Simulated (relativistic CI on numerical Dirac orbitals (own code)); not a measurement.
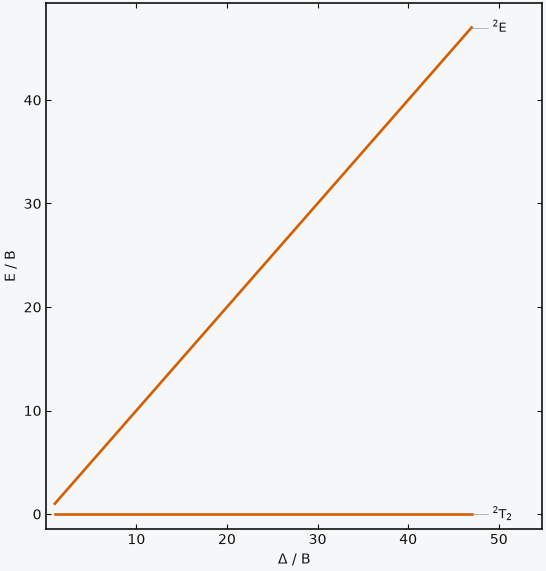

Term energies above the ground term against the cubic field splitting, with B = 350 cm⁻¹, C = 1,480 cm⁻¹. Parametric ligand-field model of a d shell (Racah B and C, crystal field, no spin-orbit coupling), computed by exact diagonalisation. Parity subscripts are left off.

### Which d count and geometry does this diagram belong to?

d¹ in an octahedral field (d⁹ in a tetrahedral field gives the same diagram). The ground term is ²T₂ over the whole range. At Δ/B = 35.0 the lowest spin-allowed transitions from ²T₂ go to ²E at 12,200 cm⁻¹ (816 nm).
